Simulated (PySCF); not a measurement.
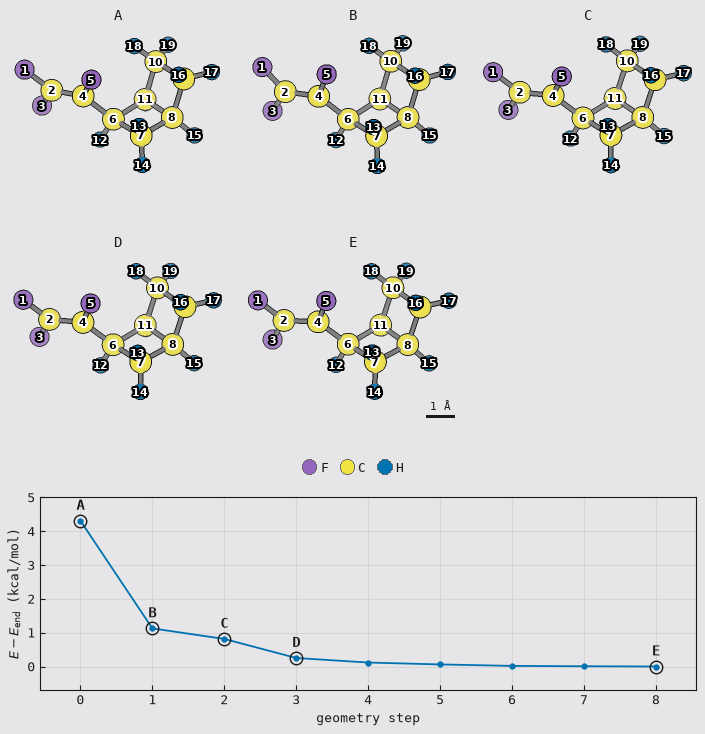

Frames of a relaxation of C$_{8}$H$_{9}$F$_{3}$, marked on the history of the run. Style: ball-and-stick. Shown at a tilt.

The start comes from GFN2-xTB. Its atoms were then displaced at random by about 0.01 Å.

Theory: PBE0-D3(BJ)/def2-SVP geometry optimisation, gas phase in PySCF. 

### What happens along the run?

Over 8 geometry steps the energy falls by 4.31 kcal/mol. An F atom moves most after the best rigid fit: 0.33 Å. By element the largest moves are F 0.33 Å, C 0.16 Å, H 0.13 Å. Among the contacts that change: C–C 1.291 → 1.334 Å, C–C 1.510 → 1.480 Å, C–H 1.073 → 1.099 Å, C–C 1.532 → 1.558 Å. Bond angles that change, for instance: C–C–F 119.9° → 117.3°, F–C–C 127.5° → 125.0°, F–C–C 114.5° → 116.8°. Cost: 2.3 min on 2 threads of Intel(R) Xeon(R) Platinum 8259CL CPU @ 2.50GHz, on a shared host. From step 0 to 1: F atoms move most (0.28 Å), energy −3.18 kcal/mol. From step 1 to 2: an F atom moves most (0.24 Å), energy −0.31 kcal/mol. From step 2 to 3: an F atom moves most (0.08 Å), energy −0.56 kcal/mol. From step 3 to 8: an F atom moves most (0.15 Å), energy −0.25 kcal/mol.
